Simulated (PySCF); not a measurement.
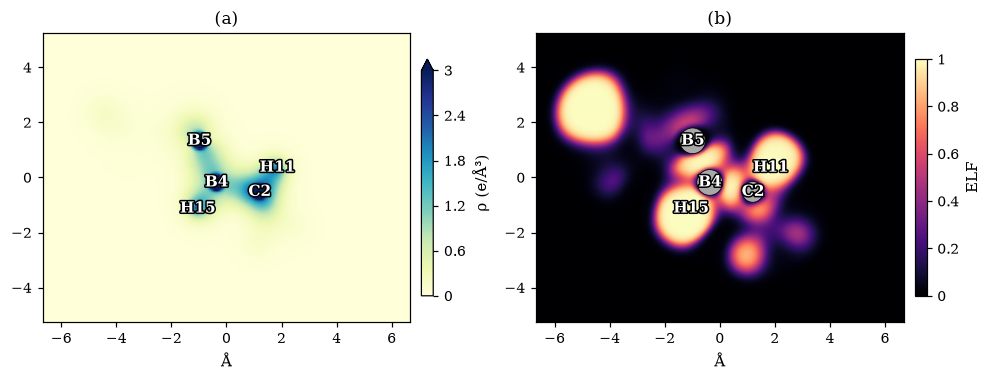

C$_{4}$H$_{13}$AlB$_{2}$ (SMILES CC(C)BB[CH2][AlH2]). (a) total electron density; (b) electron localisation function on the plane of atoms B5, B4 and H15. Grey discs cover the atomic cores in the ELF map.

Geometry: GFN2-xTB.

These are results of wB97X-D/def2-SVPD, SCF density, gas phase in PySCF 2.14.0, not measurements.

Input

```
{"job": {"kind": "uv", "xc": "wB97X-D", "basis": "def2-SVPD", "nstates": 8, "ntriplets": 3}, "charge": 0, "multiplicity": 1}
C     -2.243195    -0.555429     1.306139
C     -1.507135     0.091184     0.121370
C     -2.181677    -0.334806    -1.187654
B      0.026259    -0.356824     0.191780
B      1.258106     0.610562     0.662543
C      2.207956     1.301441    -0.352339
Al     3.638977    -0.089633    -0.483939
H     -1.798701    -0.247483     2.250076
H     -2.191589    -1.640191     1.241407
H     -3.292063    -0.261723     1.306532
H     -1.632517     1.175609     0.218034
H     -3.228960    -0.033911    -1.197563
H     -2.133973    -1.414719    -1.308508
H     -1.686132     0.125625    -2.039862
H      0.216051    -1.483553    -0.103317
H      1.525486     0.771338     1.804967
H      2.701625     2.214973     0.006870
H      1.796580     1.487211    -1.352182
H      4.988246     0.011368     0.277624
H      3.531508    -1.360360    -1.365016
```

Launched as:

```sh
OMP_NUM_THREADS=1 python probes_run.py task.json out
```

### What do the fields say about this system?

Atoms in the plane: C, B and H.
B–B (1.64 Å): ρ at the midpoint is about 1.2 e/Å³; the ELF peaks at about 1 between the atoms, as expected for a shared electron pair.
C–H (1.10 Å): ρ at the midpoint is about 1.9 e/Å³; the ELF climbs to about 1 towards the hydrogen, as it does in any bond to H (an ordinary covalent bond to hydrogen).
C–B (1.60 Å): ρ at the midpoint is about 1.3 e/Å³; the ELF peaks at about 1 between the atoms: a shared electron pair.
B–H (1.18 Å): ρ at the midpoint is about 1.2 e/Å³; the ELF climbs to about 1 towards the hydrogen; a covalent bond by its length.

Time and hardware: the TDDFT wB97X-D/def2-SVPD run behind this (20 atoms in its input) took 2 min of wall time on one thread of Arm Neoverse N1, with a peak memory of 1.1 GiB. The host was shared, so the time is rough.
